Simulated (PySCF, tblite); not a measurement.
**C₄H₇FGeO₂: geometry, infrared bands and NMR shifts**

Wanted: the infrared bands and NMR shifts of C₄H₇FGeO₂ (`O=[C](O)[GeH2]/[CH]=C\CF`), by calculation.

Programs: tblite 0.8.0 and PySCF 2.14.0, with density-fitted response routines of our own. Each step states its level of theory. These are calculated values for one molecule in the gas phase, unless marked as measured. Atoms count from 0, in the outputs and in this text.

### Step 1. The molecule as given

15 atoms, charge 0, multiplicity 1; geometry from: force field or distance geometry start.

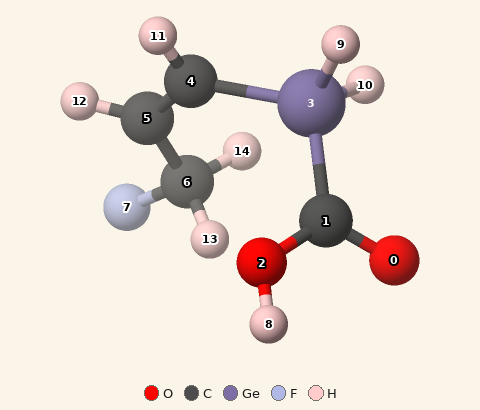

The starting geometry (oxygen red, carbon dark grey, germanium purple, fluorine light blue, hydrogen pink), atoms numbered.

### Step 2. Geometry optimisation with GFN2-xTB

Job settings and geometry (Å):

```
{"job": {"kind": "relax", "xc": "GFN2-xTB", "basis": "xTB"}, "charge": 0, "multiplicity": 1}
O      2.831900     0.508900    -0.794700
C      1.940900     0.448500     0.096400
O      2.148100    -0.376900     1.217300
Ge     0.358500     1.519200    -0.034500
C     -1.130200     0.577300     0.786200
C     -1.632100    -0.573500     0.302400
C     -1.083200    -1.263200    -0.914400
F     -1.813300    -2.404600    -1.159700
H      2.981600    -0.938700     1.305700
H      0.584300     2.845700     0.731100
H      0.043600     1.806700    -1.516300
H     -1.584800     1.020600     1.661100
H     -2.474300    -1.021000     0.833600
H     -0.020900    -1.554400    -0.745400
H     -1.154400    -0.586600    -1.790600
```

Command:

```bash
$ OMP_NUM_THREADS=1 python probes_run.py task.json out
```

The driver reads the jobs from task.json and runs them one after another.

Log:

```text
step      E/eV     max force
  0    -730.82908    5.441
  1    -731.04180    5.206
  2    -731.21520    0.827
  3    -731.24477    0.557
  4    -731.30349    0.665
  5    -731.32720    0.470
  6    -731.34287    0.233
  7    -731.34990    0.242
  8    -731.35441    0.200
  9    -731.35625    0.097
 10    -731.35738    0.072
 11    -731.35815    0.069
 12    -731.35889    0.083
 13    -731.35956    0.076
 14    -731.36008    0.048
 15    -731.36045    0.043
 16    -731.36076    0.045
 17    -731.36106    0.050
 18    -731.36136    0.050
 19    -731.36163    0.038
 20    -731.36185    0.043
 21    -731.36205    0.041
 22    -731.36225    0.054
 23    -731.36250    0.059
 24    -731.36279    0.046
 25    -731.36308    0.039
 26    -731.36332    0.045
 27    -731.36351    0.043
 28    -731.36369    0.032
 29    -731.36386    0.039
 30    -731.36403    0.034
 31    -731.36420    0.038
 32    -731.36439    0.036
 33    -731.36460    0.046
 34    -731.36479    0.043
 35    -731.36497    0.035
 36    -731.36512    0.030
 37    -731.36526    0.038
 38    -731.36539    0.039
 39    -731.36551    0.036
 40    -731.36561    0.033
 41    -731.36569    0.023
 42    -731.36577    0.023
 43    -731.36586    0.031
 44    -731.36598    0.046
 45    -731.36613    0.048
 46    -731.36627    0.031
 47    -731.36641    0.033
 48    -731.36657    0.044
 49    -731.36682    0.061
 50    -731.36717    0.065
 51    -731.36755    0.060
 52    -731.36787    0.051
 53    -731.36822    0.093
 54    -731.36723    0.381
 55    -731.36893    0.114
 56    -731.36935    0.099
 57    -731.36967    0.352
 58    -731.37048    0.047
 59    -731.37071    0.039
 60    -731.37087    0.255
 61    -731.37127    0.086
 62    -731.37163    0.051
 63    -731.37432    0.106
 64    -731.37497    0.131
 65    -731.37568    0.108
 66    -731.37645    0.166
 67    -731.37758    0.072
 68    -731.37915    0.085
 69    -731.37965    0.060
 70    -731.38037    0.078
 71    -731.38093    0.092
 72    -731.38155    0.131
 73    -731.38219    0.099
 74    -731.38277    0.191
 75    -731.38333    0.074
 76    -731.38387    0.116
 77    -731.38441    0.100
 78    -731.38467    0.065
 79    -731.38499    0.045
 80    -731.38539    0.075
 81    -731.38580    0.077
 82    -731.38606    0.159
 83    -731.38643    0.087
 84    -731.38672    0.050
 85    -731.38712    0.037
 86    -731.38767    0.068
 87    -731.38843    0.118
 88    -731.38929    0.122
 89    -731.39024    0.171
 90    -731.39138    0.129
 91    -731.39266    0.124
 92    -731.39456    0.258
 93    -731.39597    0.134
 94    -731.39661    0.286
 95    -731.39742    0.103
 96    -731.39813    0.053
 97    -731.40011    0.291
 98    -731.40167    0.146
 99    -731.40281    0.113
100    -731.40353    0.198
101    -731.40398    0.085
102    -731.40443    0.082
103    -731.40513    0.078
104    -731.40579    0.091
105    -731.40648    0.066
106    -731.40691    0.087
107    -731.40673    0.190
108    -731.40745    0.051
109    -731.40769    0.047
110    -731.40812    0.057
111    -731.40841    0.044
112    -731.40851    0.032
113    -731.40857    0.030
114    -731.40863    0.027
115    -731.40870    0.040
116    -731.40876    0.027
117    -731.40880    0.037
118    -731.40882    0.029
119    -731.40885    0.022
120    -731.40888    0.017
121    -731.40893    0.024
122    -731.40899    0.030
123    -731.40910    0.035
124    -731.40927    0.039
125    -731.40953    0.046
126    -731.40983    0.039
127    -731.41011    0.052
128    -731.41028    0.049
129    -731.41025    0.157
130    -731.41056    0.032
131    -731.41066    0.028
132    -731.41091    0.036
133    -731.41101    0.030
134    -731.41130    0.036
135    -731.41145    0.058
136    -731.41152    0.031
137    -731.41156    0.027
138    -731.41161    0.009
```

Relaxation path: (not every step is listed)

```tsv
step	energy from step 0 (eV)	largest force (eV/Å)
0	0.0000	5.4411
1	-0.2127	5.2058
2	-0.3861	0.8267
3	-0.4157	0.5567
4	-0.4744	0.6650
5	-0.4981	0.4702
6	-0.5138	0.2327
7	-0.5208	0.2424
8	-0.5253	0.2002
20	-0.5328	0.0425
32	-0.5353	0.0359
44	-0.5369	0.0462
56	-0.5403	0.0987
68	-0.5501	0.0848
80	-0.5563	0.0752
92	-0.5655	0.2582
104	-0.5767	0.0912
116	-0.5797	0.0275
128	-0.5812	0.0488
133	-0.5819	0.0301
134	-0.5822	0.0364
135	-0.5824	0.0579
136	-0.5824	0.0312
137	-0.5825	0.0272
138	-0.5825	0.0087
```

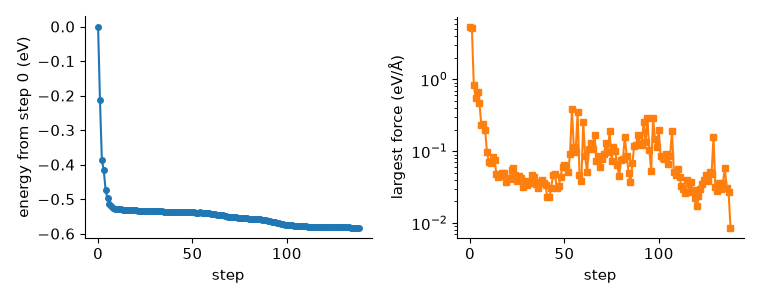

Energy and largest force along the relaxation.

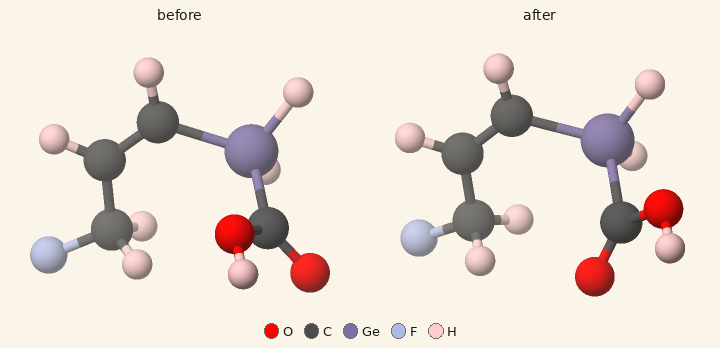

The geometry before (left) and after (right).

Distances of close pairs at the start and the end, largest changes first:

```tsv
bond	before (Å)	after (Å)	change (Å)
C1–O2	1.407	1.330	-0.077
C1–Ge3	1.915	1.990	+0.075
O0–C1	1.262	1.201	-0.061
Ge3–H9	1.548	1.499	-0.049
Ge3–H10	1.542	1.503	-0.039
O2–H8	1.009	0.975	-0.034
C4–C5	1.345	1.326	-0.019
C6–H13	1.114	1.097	-0.017
```

The end geometry stands in the next job.

### Step 3. Vibrational analysis with GFN2-xTB

Job settings and geometry (Å):

```
{"job": {"kind": "ir", "xc": "GFN2-xTB", "basis": "xTB"}, "charge": 0, "multiplicity": 1}
O      2.092822    -0.822395    -0.298925
C      1.949788     0.231917     0.258188
O      2.862458     0.756876     1.070692
Ge     0.347279     1.407560     0.163468
C     -1.219443     0.423057     0.784537
C     -1.728339    -0.644705     0.185224
C     -1.177249    -1.234908    -1.068899
F     -2.106575    -2.039586    -1.678497
H      3.647638     0.184497     1.150400
H      0.603603     2.606389     1.026855
H      0.181689     1.862180    -1.259943
H     -1.669421     0.760755     1.708842
H     -2.590896    -1.164512     0.584920
H     -0.302023    -1.862334    -0.858773
H     -0.895744    -0.456801    -1.790000
```

Log:

```text
mode    cm-1     km/mol
  1      19.5      1.26
  2      27.5     12.20
  3      47.3      0.09
  4      82.2      0.96
  5     122.7      1.88
  6     213.8      2.31
  7     295.0      5.34
  8     324.4      8.69
  9     351.2     17.61
 10     396.1     46.42
 11     474.1     56.13
 12     531.0     24.14
 13     582.8     23.92
 14     629.7    192.29
 15     652.2     42.82
 16     681.1     21.00
 17     693.6    160.13
 18     711.3    135.34
 19     815.9    183.44
 20     915.6      1.10
 21     960.9     13.99
 22    1012.1     55.98
 23    1065.6     71.69
 24    1117.2    245.10
 25    1180.7      4.55
 26    1194.7      0.21
 27    1197.8     46.44
 28    1274.2      1.62
 29    1319.7      7.18
 30    1406.1      4.94
 31    1664.7     18.53
 32    1761.0    345.57
 33    1958.9    232.35
 34    2033.3    442.13
 35    2897.7     20.68
 36    2916.3     12.96
 37    3031.2     13.00
 38    3048.8     29.19
 39    3346.5     10.29
```

The strongest bands and the atoms that carry them (share of the mass-weighted mode):

```tsv
cm⁻¹	km/mol	atoms
630	192.3	C1 25 %, O0 20 %, H8 17 %, H10 16 %
694	160.1	H10 21 %, H11 17 %, H12 15 %
711	135.3	H8 55 %, C1 19 %, O2 12 %
816	183.4	H9 49 %, H10 48 %
1117	245.1	O2 46 %, C1 24 %, H8 20 %
1761	345.6	C1 60 %, O0 38 %
1959	232.3	H10 73 %, H9 26 %
2033	442.1	H9 73 %, H10 26 %
```

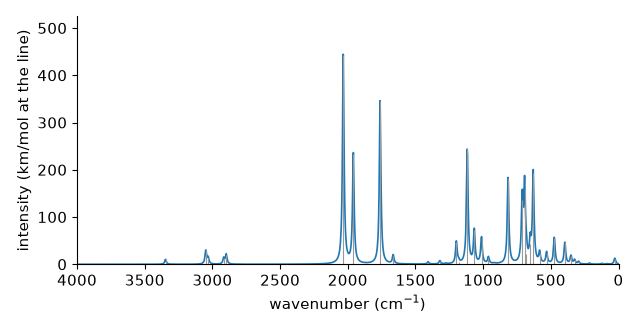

The infrared spectrum from these modes, unscaled. Lines are broadened to a width of 14 cm⁻¹ (Lorentzian).

### Step 4. NMR shieldings: PBE0/pcSseg-1

Settings changed since step 3:

```diff
@@ -1,2 +1,2 @@
-{"job": {"kind": "ir", "xc": "GFN2-xTB", "basis": "xTB"}, "charge": 0, "multiplicity": 1}
+{"job": {"kind": "nmr", "xc": "PBE0", "basis": "pcSseg-1"}, "charge": 0, "multiplicity": 1}
 O      2.092822    -0.822395    -0.298925
```

With the program's defaults for keys left out, this is: GIAO PBE0/pcSseg-1 NMR shielding, non-relativistic, gas phase.

Log:

```text
coarse grid: 61104 points
cycle   1  E = -2482.7281276937  dE =  4.889e-01  |g| = 1.293e+00  |ddm| = 3.629e+00
cycle   2  E = -2482.3067776124  dE =  4.214e-01  |g| = 1.963e+00  |ddm| = 1.824e+00
cycle   3  E = -2482.9067927640  dE = -6.000e-01  |g| = 4.557e-01  |ddm| = 1.377e+00
cycle   4  E = -2482.9417451415  dE = -3.495e-02  |g| = 1.250e-01  |ddm| = 3.032e-01
cycle   5  E = -2482.9441125029  dE = -2.367e-03  |g| = 3.626e-02  |ddm| = 8.116e-02
cycle   6  E = -2482.9443276786  dE = -2.152e-04  |g| = 9.066e-03  |ddm| = 2.471e-02
cycle   7  E = -2482.9443412710  dE = -1.359e-05  |g| = 2.176e-03  |ddm| = 8.116e-03
cycle   8  E = -2482.9443421410  dE = -8.700e-07  |g| = 1.107e-03  |ddm| = 2.534e-03
final grid: 129496 points
cycle   9  E = -2482.9444096707  dE =  5.919e-07  |g| = 1.974e-03  |ddm| = 3.031e-03
cycle  10  E = -2482.9444073376  dE =  2.333e-06  |g| = 3.654e-03  |ddm| = 4.134e-03
cycle  11  E = -2482.9444106304  dE = -3.293e-06  |g| = 2.337e-04  |ddm| = 2.718e-03
cycle  12  E = -2482.9444106401  dE = -9.698e-09  |g| = 3.874e-05  |ddm| = 1.522e-04
cycle  13  E = -2482.9444106403  dE = -2.769e-10  |g| = 9.215e-06  |ddm| = 3.064e-05
converged SCF energy = -2482.9444106403

GIAO shielding tensors (ppm)
atom      isotropic    diamagn.    paramagn.     s11        s22        s33       span
  0 O     -157.205     404.331    -561.537   -460.972   -230.931    220.286    681.258
  1 C        3.487     255.699    -252.212    -99.179     35.335     74.305    173.485
  2 O       95.562     391.122    -295.560    -72.921    129.815    229.792    302.712
  3 Ge    1545.822    2754.874   -1209.053   1470.989   1580.700   1585.777    114.789
  4 C       65.210     260.926    -195.715    -42.247     64.192    173.686    215.933
  5 C       23.009     254.535    -231.526    -96.846     29.169    136.703    233.548
  6 C       99.349     247.982    -148.633     68.854     79.344    149.848     80.994
  7 F      424.850     468.920     -44.070    382.398    419.977    472.176     89.778
  8 H       25.073      29.507      -4.433     18.328     23.020     33.872     15.545
  9 H       27.234      28.532      -1.299     20.319     22.545     38.837     18.518
 10 H       27.155      28.832      -1.677     21.528     22.446     37.491     15.964
 11 H       25.578      31.420      -5.842     23.037     25.939     27.760      4.723
 12 H       24.235      30.175      -5.940     22.169     23.288     27.249      5.080
 13 H       25.723      30.672      -4.949     20.188     26.555     30.426     10.238
 14 H       26.217      30.697      -4.480     21.616     24.938     32.096     10.480
```

It took 37 s on 1 thread of Arm Neoverse V1, shared host; peak memory 0.8 GiB.

The references, computed at this level on geometries of the same kind, shield at (ppm): 1H TMS 31.72, 13C TMS 186.9, 19F CFCl3 170.9, 17O H2O 336.1, 73Ge GeMe4 1331. Their shielding less the atom's gives the shift. The references are single molecules in the gas phase, so shifts against H2O, NH3, PH3, H3PO4 or CFCl3 are not on the usual liquid scales and can be off by tens of ppm. Atoms listed in one row are averaged.

```tsv
atoms	environment	σ (ppm)	δ (ppm)
C1	carbonyl carbon	3.5	183.4
C5	alkene CH	23.0	163.9
C4	alkene CH	65.2	121.7
C6	allylic sp3 CH2 bonded to F	99.3	87.6
H12	hydrogen on an alkene CH	24.24	7.48
H8	hydrogen on an acid hydroxyl oxygen	25.07	6.64
H11	hydrogen on an alkene CH	25.58	6.14
H13, H14	hydrogen on an allylic sp3 CH2 bonded to F	25.97	5.75
H9, H10	hydrogen on a germanium bonded to 2 C	27.19	4.52
O0	carbonyl oxygen	-157.2	493.3
O2	acid hydroxyl oxygen	95.6	240.5
Ge3	germanium bonded to 2 C, 2 H	1546	-215
F7	fluorine on an sp3 carbon	424.9	-253.9
```

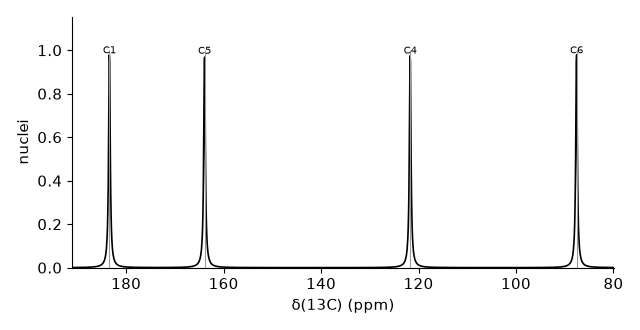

13C lines at the computed shifts, without couplings. Lines are broadened to a width of 0.38 ppm (Lorentzian).

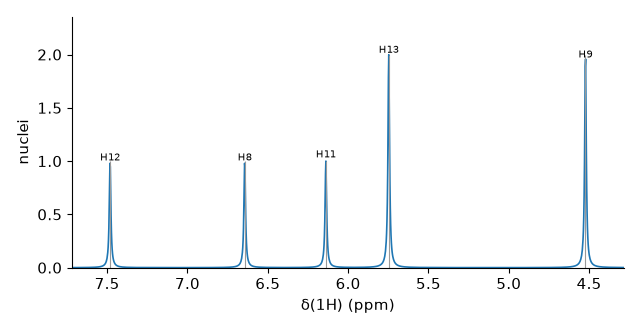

1H lines at the computed shifts, without couplings. Lines are broadened to a width of 0.01 ppm (Lorentzian).

The run also stored atomic charges by several schemes (e):

```tsv
atoms	Mulliken	IAO	Hirshfeld	ESP fit
O0	-0.40	-0.45	-0.26	-0.51
C1	0.20	0.32	0.13	0.55
O2	-0.35	-0.47	-0.17	-0.60
Ge3	0.52	0.57	0.33	0.30
C4	-0.45	-0.41	-0.14	-0.34
C5	-0.17	-0.12	-0.03	-0.12
C6	0.19	0.03	0.02	0.19
F7	-0.34	-0.33	-0.12	-0.26
```

Mulliken charges:

O0 -0.40; C1 0.20; O2 -0.35; Ge3 0.52; C4 -0.45; C5 -0.17; C6 0.19; F7 -0.34; H8 0.23; H9 0.02; H10 0.02; H11 0.12; H12 0.13; H13 0.15; H14 0.13

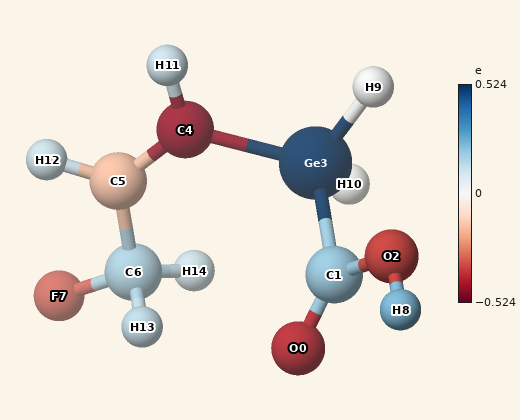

Mulliken charges, as colours on the atoms.

Mayer bond orders: O0–C1 1.90, C1–O2 1.12, C1–Ge3 0.72, Ge3–C4 0.91, C4–C5 1.86, C5–C6 1.04, C6–F7 0.87.

### Step 5. What came out

| quantity | value |
| --- | --- |
| strongest single infrared mode (GFN2-xTB) | 2033 cm⁻¹, 442 km/mol |
| zero-point energy (GFN2-xTB) | 61.4 kcal/mol |
| 13C shifts against TMS (PBE0/pcSseg-1) | 183.4, 163.9, 121.7, 87.6 ppm |
| 1H shifts against TMS (PBE0/pcSseg-1, means over atoms taken as alike) | 7.48, 6.64, 6.14, 5.75, 4.52 ppm |
| 17O shifts against H2O (PBE0/pcSseg-1) | 493.3, 240.5 ppm |
| 73Ge shifts against GeMe4 (PBE0/pcSseg-1) | -215 ppm |
| 19F shifts against CFCl3 (PBE0/pcSseg-1) | -253.9 ppm |

In words: The optimisation took 138 steps and gained 0.583 eV; among the close pairs (by a distance rule), C1–O2 changed most, from 1.407 to 1.330 Å. All 39 modes are real, so the xTB geometry is a minimum. The strongest single mode, at 2033 cm⁻¹, moves mainly H9. Unscaled tight-binding wavenumbers are off by several per cent, some by more. Its intensities can rank the bands wrongly. At PBE0/pcSseg-1: The largest span, 681 ppm, is at O0, where the paramagnetic term is -562 ppm. Spin-orbit coupling is left out, which matters for shieldings and couplings at and beside the heavy atoms.
